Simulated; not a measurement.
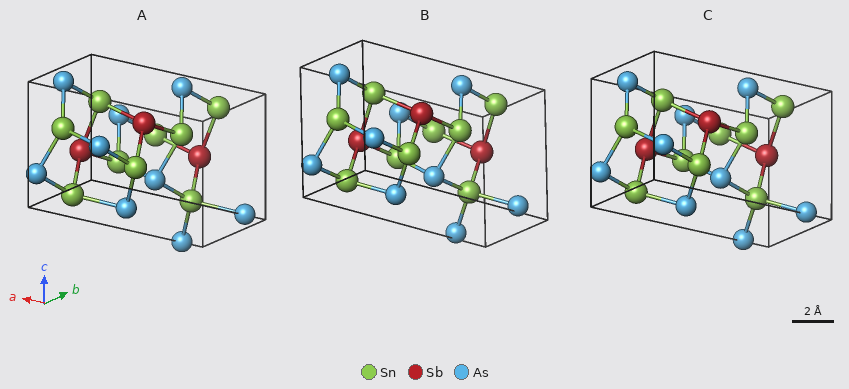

3 geometries from one relaxation of crystalline Sn$_{3}$SbAs$_{3}$ (built on the In3AsSe3-8 type type), in shuffled order. A ball-and-stick model of the conventional cell (2 times the calculation's cell), seen from a free direction. Lengths and directions refer to the drawn axes.

Level of theory: DFT, r2SCAN+rVV10, plane waves, PAW. (plane-wave cutoff 500 eV; k-point mesh 6 × 6 × 4; occupations fermi dirac; smearing width 0.03 eV; no spin polarisation; cell and atoms relaxed; force threshold 0.01 eV/Å; at most 120 steps)

### Put them in the order of the run, from the start to the converged end.

A, C, B. They are steps 0, 3, 10, at +29.9 meV per atom, +12.8 meV per atom relative to the last. The energy falls by 29.9 meV per atom in 9 accepted moves (10 points after the start). The largest force component goes from 0.3 to 0.0097 eV/Å. Pressure: 0.33 GPa at the start and 0.01 GPa at the end. The SCF was repeated once at an unchanged geometry on a basis and grid sized afresh for the cell, which shifted the energy by 0.2 meV per atom at most. The atom that moves furthest relative to the cell is an As atom (0.62 Å along [1 0 1]). Largest moves by element: As 0.62 Å, Sn 0.31 Å, Sb 0.25 Å. The drawn cell changes as follows: a 13.339 → 13.869 Å (+4.0 %), b 4.230 → 4.171 Å (−1.4 %), c 7.162 → 7.327 Å (+2.3 %), β 103.2° → 99.7°; the volume changes by +6.2 %. Near-neighbour distances that change, for instance: As–As 2.804 → 3.599 Å, As–As 3.276 → 3.588 Å, As–Sn 2.713 → 2.555 Å, As–Sn 2.821 → 2.670 Å. Bond angles that change, for instance: Sn–As–Sn 77.7° → 92.8°, As–Sn–As 135.4° → 122.2°, Sb–Sn–As 100.6° → 113.4°. The space group stays Cm (No. 8). The run took 5.4 min on 4 threads of Arm Neoverse V2 (shared host), peak memory 1.7 GiB.
